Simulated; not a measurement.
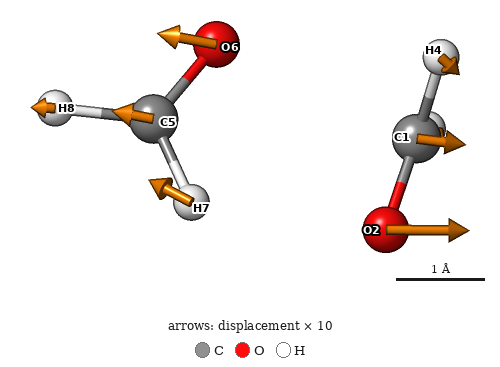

A relaxation of C$_{2}$H$_{4}$O$_{2}$. The starting structure is drawn; orange arrows show the displacements, 10 times their true length. The two geometries are superimposed by the best rigid fit.

A ball-and-stick model, seen at a tilt.

The calculation used an electronic-structure code, RKS PBE0-D4/def2-TZVP. Settings: force threshold 0.005 eV/Å; at most 200 steps.

Atoms of which element are displaced furthest, and by how much?

Answer. Oxygen: up to 0.096 Å, against 0.060 Å for hydrogen.

What happened in the run?

Answer. After 7 accepted moves (8 points after the start) the energy has fallen by 5.80 kJ/mol. The largest force component goes from 1 to 0.0018 eV/Å. The line search rejected the trial step at point 2 of the run. The largest move after the best rigid fit is that of an O atom, 0.096 Å. Largest moves by element: O 0.096 Å, H 0.060 Å, C 0.057 Å. Among the contacts that change: C–H 1.129 → 1.106 Å, C–O 1.216 → 1.200 Å.

Limits of the set-up: the start holds two separate molecules, 2.2 Å apart at their closest, whose relative position is a soft coordinate.

Run time: the PBE0-D4/def2-TZVP relaxation behind this (8 atoms in its input) needed 6.5 s on 4 threads of Intel Xeon 6975P-C. Command: `dft run in.yaml --threads 4 --pin off --events-out ev --progress --plain --max-ram 9574MiB`. The host was shared, and the program was a development build.
